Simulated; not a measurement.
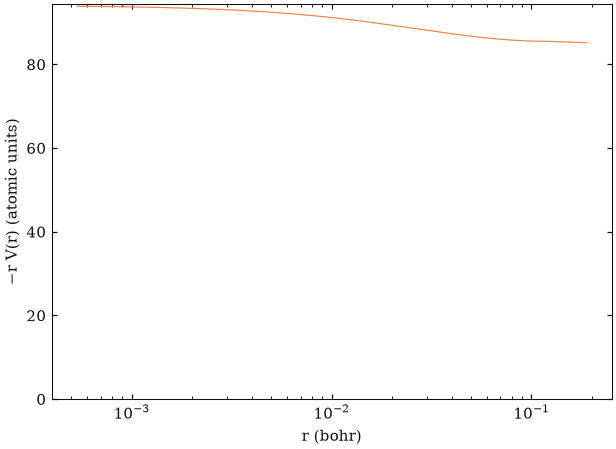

System: the plutonium ion Pu⁸⁵⁺, configuration [He] 2s2 2p5 (high spin). The calculation used the in-house radial solver at this level: scalar-relativistic Kohn-Sham, PBE, spin-polarised, spherical densities, point nucleus.

The plot shows the screened charge −r V(r) of the Kohn-Sham potential of spin up.

> Read the plot.

Close to the nucleus it reaches 93.9, near the nuclear charge 94. It falls through 89.5, midway between the nuclear and the ionic charge, at r = 0.019 bohr, and stands at 85.17 at the end of the plot (r = 0.19 bohr); the net charge is +85. The exact potential would level off one unit above the net charge.

Cost: the run behind this needed 0.14 s (wall time) on one thread of Intel Xeon Platinum 8259CL. The host was shared, so the time is rough.
